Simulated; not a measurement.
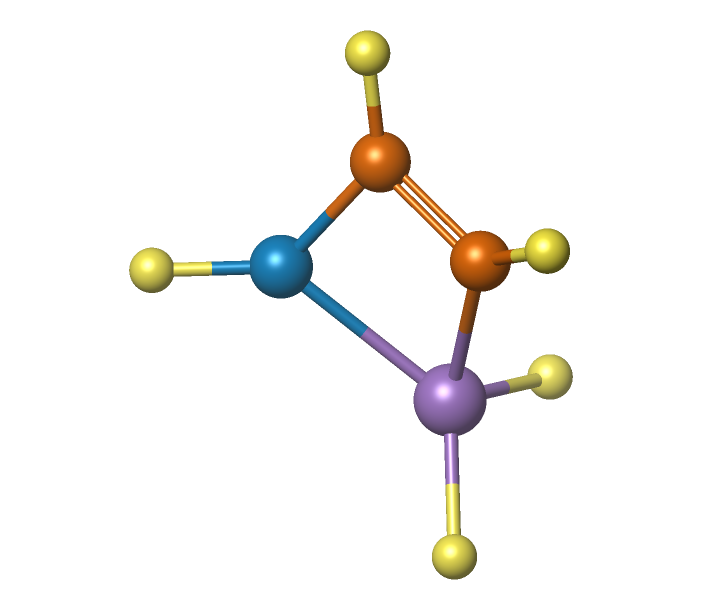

Ball-and-stick drawing of a structure. Colours: boron blue, carbon orange, silicon purple, hydrogen yellow.

The computed structure is the end point of a PBE0-D4/def2-TZVP optimisation.

> Give the formula.

C2H5BSi, 9 atoms: 2 carbon, 5 hydrogen, 1 boron and 1 silicon.

> Describe its rings.

Independent rings (smallest set): 1 of 4 members.

> Give the symmetry (Schoenflies symbol).

C1.

> How many sets of symmetry-equivalent atoms are there?

9: 1 B, 1 C, 1 C, 1 Si, 1 H, 1 H, 1 H, 1 H, 1 H.

More results for the same structure follow; atom numbers are the same in all pictures, views and colours differ.

### Shape

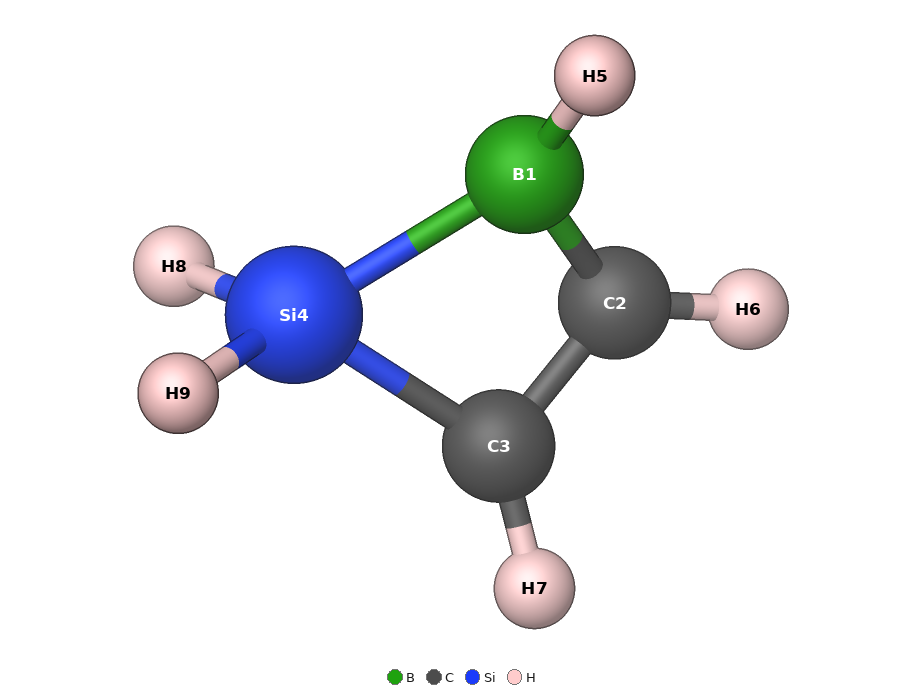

Numbered structure.

> How are the neighbours of atom 3 arranged?

C3 has 3 neighbours (C2 at 1.36, Si4 at 1.88, H7 at 1.09 Å); the arrangement is trigonal planar.

> Which bond is the longest?

B1–Si4, 1.998 Å.

> What is the dihedral angle Si4–B1–C2–C3?

23° in size, that is syn (eclipsed).

### Vibrations

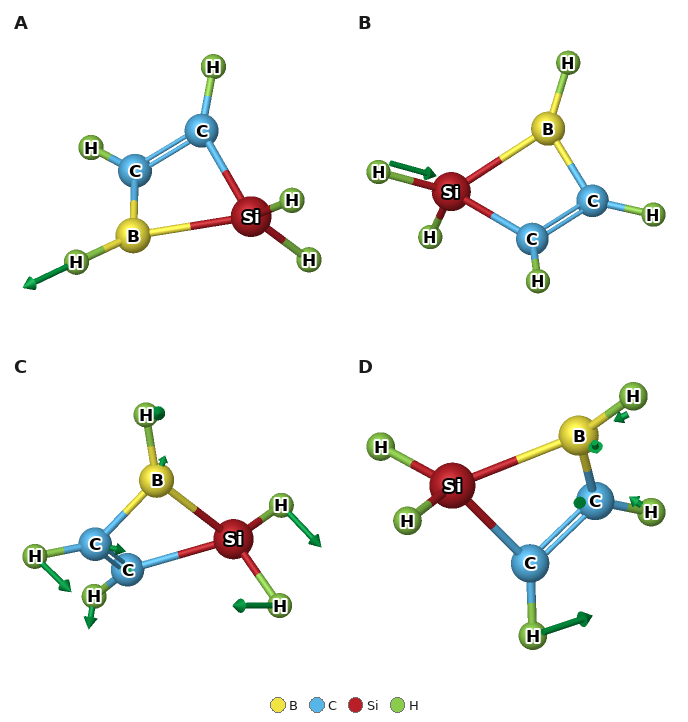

4 normal modes of one molecule or complex, as arrows. Harmonic vibrations computed with RKS PBE0-D4/def2-TZVP at a stationary point of the same level.

> Match the panels to the wavenumbers 393 cm⁻¹, 1060 cm⁻¹, 2198 cm⁻¹, 2654 cm⁻¹.

A: 2654 cm⁻¹, B–H stretching
B: 2198 cm⁻¹, Si–H stretching
C: 393 cm⁻¹, angle bending
D: 1060 cm⁻¹

### Charges

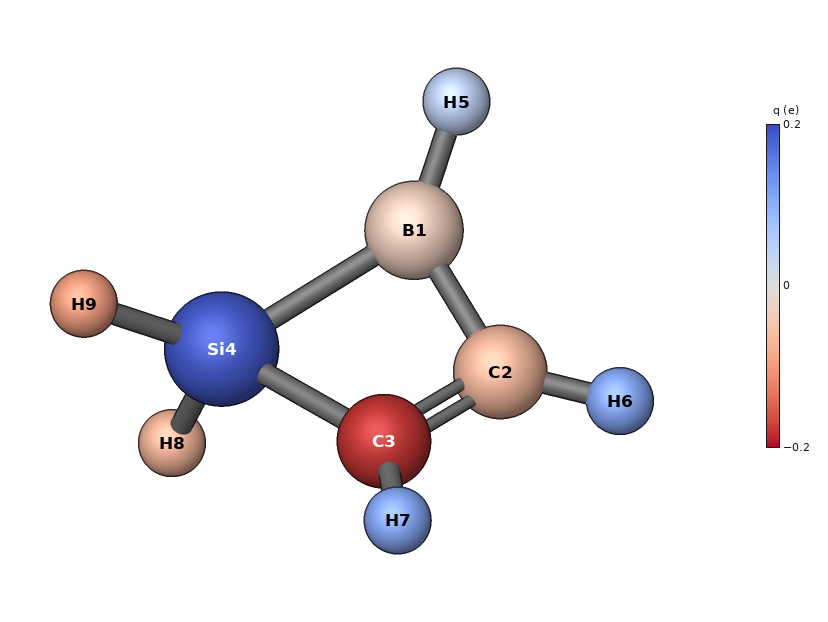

Atoms are coloured by their Mulliken charges. Level of theory: RKS B3LYP-D4/def2-TZVPP.

> Which atom carries the highest charge (most positive or least negative)?

Si4 (0.19 e).

> And the lowest?

C3 (−0.18 e).

List the Mulliken charges.

```
atom  value (e)
  B1      −0.03
  C2      −0.06
  C3      −0.18
 Si4       0.19
  H5       0.04
  H6       0.10
  H7       0.10
  H8      −0.07
  H9      −0.09
```

### Dipole moment

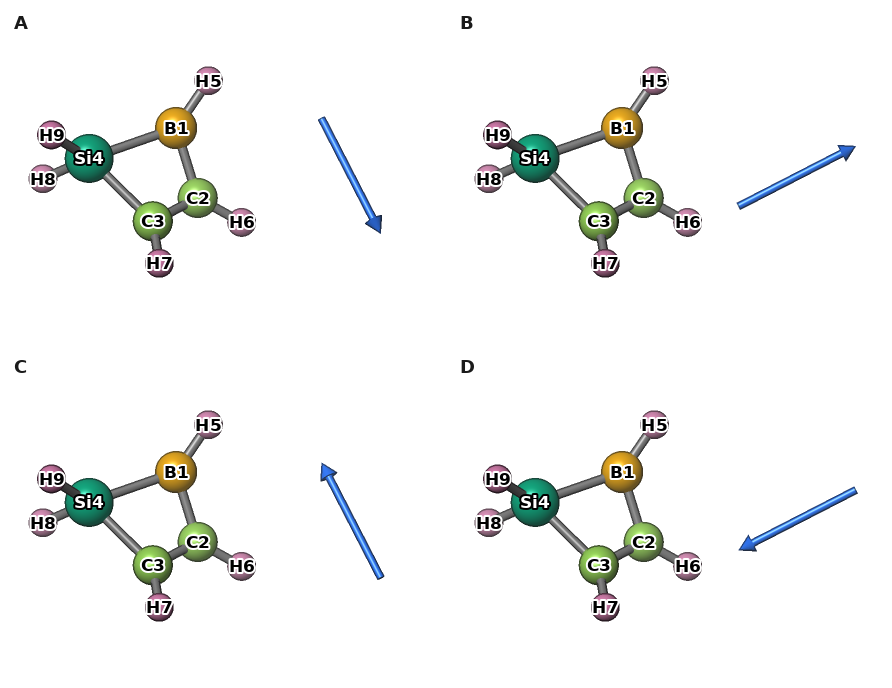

The same molecule four times, each with an arrow. Method: RKS PBE0-D4/def2-TZVP.

> Which arrow points along the dipole moment, from the negative to the positive end?

A. The dipole moment is 1.15 D; it points from the side of H5, H9 to the side of H7 (the outermost atoms at the two ends).

Mulliken values depend strongly on the basis set and can even reverse the polarity of a bond.

Wall-clock times with 9 atoms in the input: B3LYP-D4/def2-TZVPP single point, 3.6 s; PBE0-D4/def2-TZVP relaxation, 55 s; PBE0-D4/def2-TZVP vibrational analysis, 98 s. They ran on 2 threads of Arm Neoverse V2. Launch command: `dft run in.yaml --threads 2 --pin off --events-out ev --progress --plain --max-ram 4352MiB`. This isn't a like-for-like benchmark. The hosts were shared with other jobs. The program was a development build.
